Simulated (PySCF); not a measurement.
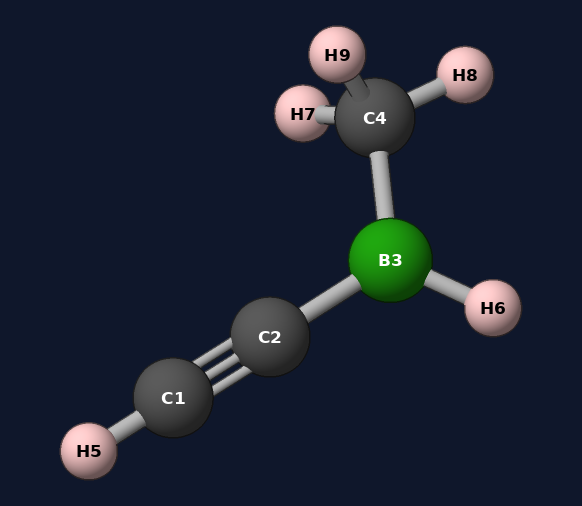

The questions are on isotropic NMR shieldings of the H atoms. Computed geometry: GFN2-xTB optimisation. No frequency run is at hand to confirm it as a minimum. Level of theory: GIAO PBE0/pcSseg-1 NMR shielding, non-relativistic, gas phase (PySCF 2.14.0).

List the isotropic NMR shieldings of the H atoms.

```tsv
atom	σ (ppm)
H5	26.94
H6	24.63
H7	30.61
H8	30.06
H9	30.99
```

The geometry is semi-empirical. Around B such bond lengths and angles can be off by a tenth of an ångström or more and by several degrees, and values that hang on the shape move with them.

The PBE0/pcSseg-1 NMR shielding run behind this (9 atoms in its input) took 5.4 s of wall time on one thread of Arm Neoverse V2, with a peak memory of 0.41 GiB. The host was shared with other jobs, which can slow a run.
